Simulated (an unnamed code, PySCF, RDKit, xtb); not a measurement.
# Solving [AlBSiNH6]+, step by step

Only the formula [AlBSiNH6]+ is given (charge +1). Aim: find the structure of lowest free energy at 200 K, then its properties.

The funnel: GFN2-xTB relaxations, single points with a density functional, relaxations at B3LYP-D3(BJ)/def2-SVP, harmonic vibrations, and a last energy at a higher level. All values are calculated.

7 further runs of the same task are left out: 7 set aside as unsound or not needed.

## Step 1: Candidates

A program enumerates the bonding patterns with one Lewis structure each (two rings at most, one unusual centre or charged pair), with their diastereomers. O–O, O–halogen and N–halogen bonds and N–N–N chains are not drawn. That gives 74 candidates.

c001 B=[SiH][NH2+][AlH2]; c022 N[BH][AlH][SiH2+]; c056 [AlH2][NH2+]B=[SiH2]; c090 B/[NH+]=[SiH]/[AlH2]; c099 [BH+][AlH][SiH2]N; c104 B[N]([AlH+])[SiH3]; c107 N[B]([AlH+])[SiH3]; c117 B[Si@@H]1[NH2+][AlH]1; c121 [NH3+][Si@@H]1[BH][AlH]1; c128 [NH2+]=B[SiH2][AlH2]; c138 [AlH2][BH][NH+]=[SiH2]; c140 B[SiH2][Al+][NH2]; c166 [BH]1[AlH][NH2+][SiH2]1; c168 [BH2][Al]([NH2])[SiH2+]; c176 [NH3+]/B=[SiH]\[AlH2]; c178 [BH+][AlH][NH][SiH3]; c199 [AlH2][B]1[NH2+][SiH2]1; c211 [AlH2]/[NH+]=B/[SiH3]; c222 BN[SiH2][AlH+]; c229 NB[SiH2][AlH+]; c240 B[NH][Al+][SiH3]; c253 [NH3+]/[SiH]=[B]/[AlH2]; c255 B/[SiH]=[NH+]\[AlH2]; c257 [NH2+]=[B][AlH][SiH3]; c265 [NH3+]/[SiH]=[B]\[AlH2]; c286 [AlH2]/[B]=[NH+]/[SiH3]; c305 [BH+][Si@H](N)[AlH2]; c311 [AlH2]/[B]=[NH+]\[SiH3]; c319 [AlH2]/[NH+]=B\[SiH3]; c338 B=[NH+][AlH][SiH3]; c373 [BH2][Al+][SiH2]N; c377 [AlH+][NH]B[SiH3]; c389 [BH]1[NH2+][SiH2][AlH]1; c410 [NH2][Al+][BH][SiH3]; c446 NB[SiH+][AlH2]; c469 [AlH+][BH]N[SiH3]; c476 B1[NH2+][AlH][SiH2]1; c484 [NH3+]/B=[SiH]/[AlH2]; c485 [AlH2][Si@@H]1B[NH2+]1; c491 N[BH][Al+][SiH3]; and 34 more.

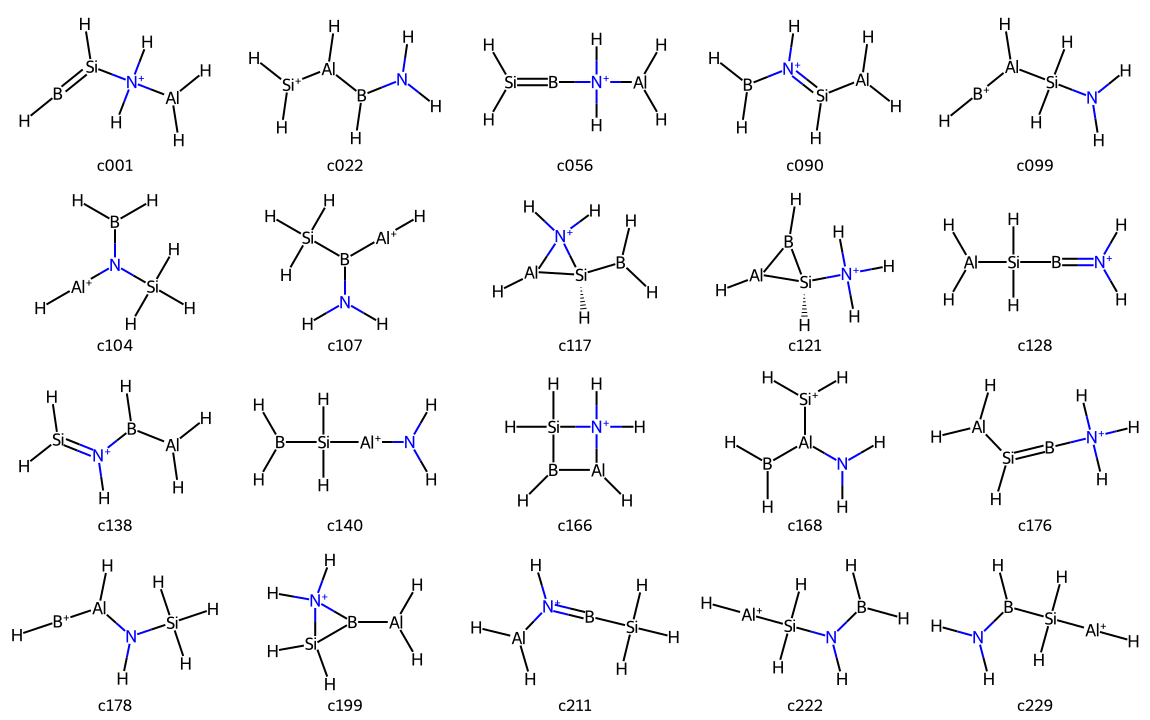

Structural formulas of the candidates (the first 20).

Candidates are built by distance geometry, with a force field where one applies, in up to four conformers (letters a to d). 10 starts with atoms placed at random are added, to find patterns that the rules miss.

## Step 2: First filter: tight binding

All 109 starts are relaxed the same way. One of them, c622a (enumerated, embedded by distance geometry and UFF), in full:

Input file start.xyz:

```xyz
10
c622a
Al    -1.348355     0.546820     1.396779
B      0.671642     0.239816     1.156307
N      0.337150    -2.416447    -0.428288
Si     1.299645    -1.358709     0.231931
H     -0.708441    -2.322945    -0.345524
H      0.638995    -3.245407    -0.940661
H      2.757142    -1.546034     0.019959
H      1.456567     1.018606     1.574721
H     -1.863942     1.803954     2.254313
H     -2.417296    -0.523128     0.825605
```

The run is started by

```sh
xtb start.xyz --gfn 2 --opt --chrg 1
```

Log (excerpt; [...] marks lines left out):

```text
* xtb version 6.7.1
[...]
          :  # basis functions                  34          :
[...]
          :  # electrons                        20          :
[...]
          :  Hamiltonian                  GFN2-xTB          :
[...]
          :  net charge                          1          :
          :  unpaired electrons                  0          :
[...]
   *** convergence criteria satisfied after 22 iterations ***
[...]
   *** GEOMETRY OPTIMIZATION CONVERGED AFTER 16 ITERATIONS ***
[...]
   *** convergence criteria satisfied after 3 iterations ***
[...]
         ::                     SUMMARY                     ::
         :::::::::::::::::::::::::::::::::::::::::::::::::::::
         :: total energy              -9.552362163294 Eh    ::
         :: gradient norm              0.000426534126 Eh/a0 ::
         :: HOMO-LUMO gap              0.819223926533 eV    ::
         ::.................................................::
         :: SCC energy                -9.655252283716 Eh    ::
         :: -> isotropic ES            0.135984990869 Eh    ::
         :: -> anisotropic ES         -0.010599201054 Eh    ::
         :: -> anisotropic XC         -0.017646035531 Eh    ::
         :: -> dispersion             -0.004832045816 Eh    ::
         :: repulsion energy           0.102890120422 Eh    ::
         :: add. restraining           0.000000000000 Eh    ::
         :: total charge               1.000000000215 e     ::
         :::::::::::::::::::::::::::::::::::::::::::::::::::::
[...]
        10        2.0000           -0.5394262             -14.6785 (HOMO)
        11        0.0000           -0.5093203             -13.8593 (LUMO)
[...]
          | TOTAL ENERGY               -9.552362163294 Eh   |
          | GRADIENT NORM               0.000426534126 Eh/α |
          | HOMO-LUMO GAP               0.819223926533 eV   |
           -------------------------------------------------
[...]
```

## Step 3: The minima found

109 of the 109 relaxations converged; 28 ended on a minimum already found. 81 distinct structures remain, the lowest 22 here:

```tsv
label	start	SMILES after	spin	energy (kcal/mol)	note
c530a	drawn	B[N+]([AlH2])=[SiH2]	singlet	0.0	
c104a	drawn	B[N+]([AlH2])=[SiH2]	singlet	0.5	bonds changed
c524a	drawn	B=[N+]([AlH2])[SiH3]	singlet	3.0	
c699a	drawn	[AlH2][NH]B[SiH2+]	singlet	7.5	bonds changed
c610a	drawn	B/[NH+]=[SiH]\[AlH2]	singlet	11.3	
c883a	drawn	B[NH][AlH][SiH2+]	singlet	12.0	bonds changed
c705b	drawn	[AlH2][NH]B[SiH2+]	singlet	12.2	
c240a	drawn	B[NH][Al+][SiH3]	singlet	13.4	
c533b	drawn	B[NH][AlH][SiH2+]	singlet	14.4	
c090a	drawn	B/[NH+]=[SiH]/[AlH2]	singlet	15.2	
c255a	drawn	B/[SiH]=[NH+]\[AlH2]	singlet	18.5	
c937a	drawn	B/[SiH]=[NH+]/[AlH2]	singlet	19.4	
c888b	drawn	[BH2][SiH][NH][AlH2] ‡	singlet	19.5	bonds changed
c923a	drawn	[NH2][Al][BH2][SiH2] ‡	singlet	19.6	bonds changed
c833a	drawn	[H]1[BH][NH][SiH2][AlH]1 ‡	singlet	21.4	bonds changed
c001a	drawn	[BH2]1[AlH][NH2][SiH]1 ‡	singlet	28.6	bonds changed
c178a	drawn	[AlH+][BH]N[SiH3]	singlet	28.6	bonds changed
c800a	drawn	[NH2][SiH][BH2][AlH] ‡	singlet	28.9	bonds changed
c305a	drawn	[NH2][SiH][BH2][AlH] ‡	singlet	29.3	bonds changed
c338a	drawn	B=[NH+][AlH][SiH3]	singlet	30.8	
c667a	drawn and random	[BH2][AlH][NH+]=[SiH2]	singlet	31.0	
c469b	drawn	[AlH+][BH]N[SiH3]	singlet	31.2
```

‡ marks the bonded skeleton alone, with all bonds drawn single: no Lewis structure was assigned that passes a check against the bond lengths.

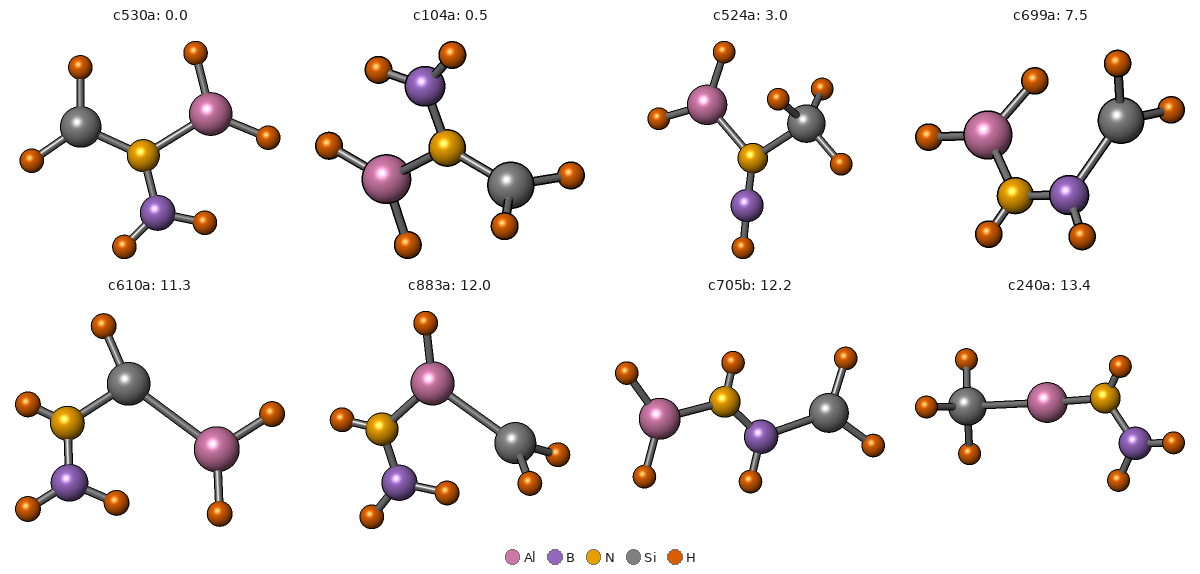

The 8 lowest minima that did not fall apart, with their GFN2-xTB energies in kcal/mol.

## Step 4: Second filter: single points

A choice of the minima (the low ones first, few conformers of a pattern, up to a cap) and the lowest that fell apart get a single point at r2SCAN-D4/def2-SVP on the tight-binding geometry, and one at HF/STO-3G for comparison. The lowest singlets are also tried as triplets at the same geometry (label ending in t). The first, c530a:

Input file input.yaml:

```yaml
crystal:
  periodic: [false, false, false]
  atoms:
    - symbol: Al
      position_ang: [-0.636693, 2.761195, 1.237350]
    - symbol: B
      position_ang: [-1.996049, 0.549953, 0.334851]
    - symbol: "N"
      position_ang: [-0.630406, 1.029828, 0.366851]
    - symbol: Si
      position_ang: [0.762700, 0.283428, -0.222261]
    - symbol: H
      position_ang: [-2.271188, -0.478204, -0.141690]
    - symbol: H
      position_ang: [-2.804361, 1.263264, 0.816634]
    - symbol: H
      position_ang: [-1.861205, 3.480136, 1.789201]
    - symbol: H
      position_ang: [0.814116, 3.275159, 1.270178]
    - symbol: H
      position_ang: [1.995166, 1.043492, -0.036138]
    - symbol: H
      position_ang: [0.693933, -1.024829, -0.859974]
basis:
  gaussian:
    orbitals: def2-SVP
total_charge: 1
hamiltonian:
  xc: {name: r2SCAN}
  dispersion: d4
scf:
  lower_state_search: off
output: {orbitals: {seedname: orbitals}}
```

The run is started by

```sh
dft run input.yaml --threads 2 --pin off --max-ram 4350MiB --events-out events.jsonl --progress --plain --runs-dir runs
```

Log (excerpt; [...] marks lines left out):

```text
Warning: RAYON_NUM_THREADS=2 ignored (pool sized by the plan → 2); use --threads N
Functional definition: r2SCAN
  name "r2SCAN"
[...]
1063 factors; their error is unknown
[...]
mean field -16722.26383622 eV, -614.5318612236 hartree, gradient 7.2e-6 eV, S^2 0.000000; 0 other end points of the search recorded, 0 dependent functions left out
reference -16722.26384909 eV, -614.5318616967 hartree; 22, 22 occupied and 72, 72 virtual orbitals, 1063 factors
Total energy: -16722.31052195 eV, -614.5335768925 hartree
Checks for a lower state left out: stability, starts, cluster_reference, orbital_swaps, neighbouring_geometries, increment
```

Run time: 0.72 s. Hardware: 2 threads of Intel Xeon 6975P-C (Granite Rapids), shared host.

Relative energies in kcal/mol, each column from its lowest structure that stays in one piece:

```tsv
label	SMILES	spin	GFN2-xTB	HF/STO-3G	r2SCAN-D4/def2-SVP
c240a	B[NH][Al+][SiH3]	singlet	13.4	0.0	0.0
c833a	[H]1[BH][NH][SiH2][AlH]1 ‡	singlet	21.4	17.1	4.5
c524a	B=[N+]([AlH2])[SiH3]	singlet	3.0	7.9	4.7
c883a	B[NH][AlH][SiH2+]	singlet	12.0	19.6	14.2
c530a	B[N+]([AlH2])=[SiH2]	singlet	0.0	24.6	17.5
c699a	[AlH2][NH]B[SiH2+]	singlet	7.5	25.4	17.9
c923a	[NH2][Al][BH2][SiH2] ‡	singlet	19.6	50.5	27.2
c104a	B[N+]([AlH2])=[SiH2]	singlet	0.5	40.8	27.3
c610a	B/[NH+]=[SiH]\[AlH2]	singlet	11.3	32.8	28.3
c533b	B[NH][AlH][SiH2+]	singlet	14.4	27.9	28.3
c705b	[AlH2][NH]B[SiH2+]	singlet	12.2	28.8	28.4
c090a	B/[NH+]=[SiH]/[AlH2]	singlet	15.2	35.2	30.3
c937a	B/[SiH]=[NH+]/[AlH2]	singlet	19.4	43.4	34.6
c255a	B/[SiH]=[NH+]\[AlH2]	singlet	18.5	44.5	35.0
c888b	[BH2][SiH][NH][AlH2] ‡	singlet	19.5	46.7	38.2
c650	[H][H].[NH2][Al]1[BH2][Si]1 ‡	singlet	60.5	115.4	73.5
c833at	[H]1[BH][NH][SiH2][AlH]1 ‡	triplet	–	–	92.0
c240at	B[NH][Al+][SiH3]	triplet	–	–	100.7
c524at	B=[N+]([AlH2])[SiH3]	triplet	–	–	122.1
```

‡ marks the bonded skeleton alone, with all bonds drawn single: no Lewis structure was assigned that passes a check against the bond lengths.

## Step 5: A second chance for lost patterns

Some ordinary bonding patterns rearranged or fell apart under GFN2-xTB. Their starts are relaxed at r2SCAN-D4/def2-SVP instead (label ending in r). The first, c001ar:

Input file input.yaml:

```yaml
crystal:
  periodic: [false, false, false]
  atoms:
    - {symbol: Al, position_ang: [-1.588277, 0.895613, -1.295632]}
    - {symbol: B, position_ang: [-0.465601, -2.048919, -1.460711]}
    - {symbol: N, position_ang: [0.229671, 0.647740, -0.970865]}
    - {symbol: Si, position_ang: [0.619149, -1.033811, -1.105201]}
    - {symbol: H, position_ang: [-0.180522, -2.079995, -2.505000]}
    - {symbol: H, position_ang: [1.238509, -1.764819, 0.007270]}
    - {symbol: H, position_ang: [0.499403, 1.001718, 0.034243]}
    - {symbol: H, position_ang: [0.786865, 1.223687, -1.656731]}
    - {symbol: H, position_ang: [-2.517301, -0.325950, -1.619418]}
    - {symbol: H, position_ang: [-2.309755, 2.384279, -1.186989]}
basis:
  gaussian:
    orbitals: def2-SVP
total_charge: 1
hamiltonian:
  xc: {name: r2SCAN}
  dispersion: d4
scf:
  lower_state_search: off
relax:
  f_tol: 0.01
output: {orbitals: {seedname: orbitals}}
```

The run is started by

```sh
dft run input.yaml --threads 2 --pin off --max-ram 4350MiB --events-out events.jsonl --progress --plain --runs-dir runs
```

Log (excerpt; [...] marks lines left out):

```text
Warning: RAYON_NUM_THREADS=2 ignored (pool sized by the plan → 2); use --threads N
[...]
Functional definition: r2SCAN
  name "r2SCAN"
[...]
1063 factors; their error is unknown
[...]
mean field -16714.61967733 eV, -614.2509435658 hartree, gradient 3.9e-6 eV, S^2 0.000000; 0 other end points of the search recorded, 0 dependent functions left out
[...]
reference -16714.61968985 eV, -614.2509440260 hartree; 22, 22 occupied and 72, 72 virtual orbitals, 1063 factors
[...]
Atom 6 at     0.735679     1.351960     0.019216 Å, force    -0.000976     0.002507     0.000643 eV/Å
Atom 7 at     0.939237     1.393430    -1.608237 Å, force     0.000639    -0.001129    -0.004477 eV/Å
Atom 8 at    -1.213469    -0.403748    -2.708383 Å, force    -0.000283     0.003998    -0.003921 eV/Å
Atom 9 at    -2.608817     1.482704    -0.785229 Å, force     0.000926    -0.001089    -0.001285 eV/Å
Dipole moment:     0.308602     0.510476     0.203155 e Å
Checks for a lower state left out: stability, starts, cluster_reference, orbital_swaps, neighbouring_geometries, increment
```

Run time: 20 s. Hardware: 2 threads of Intel Xeon 6975P-C (Granite Rapids), shared host.

Energies at r2SCAN-D4/def2-SVP after that relaxation, from the lowest structure of the screen (which was not relaxed at this level):

```tsv
label	SMILES	spin	energy (kcal/mol)
c001ar	[H]1[BH]2[SiH]3[NH2][AlH]123 ‡	singlet	8.0
c117ar	B[Si@@H]1[NH2+][AlH]1	singlet	27.6
c257ar	[NH2+]=[B][AlH][SiH3]	singlet	29.6
```

‡ marks the bonded skeleton alone, with all bonds drawn single: no Lewis structure was assigned that passes a check against the bond lengths.

(Part 1 of 3 ends here.)
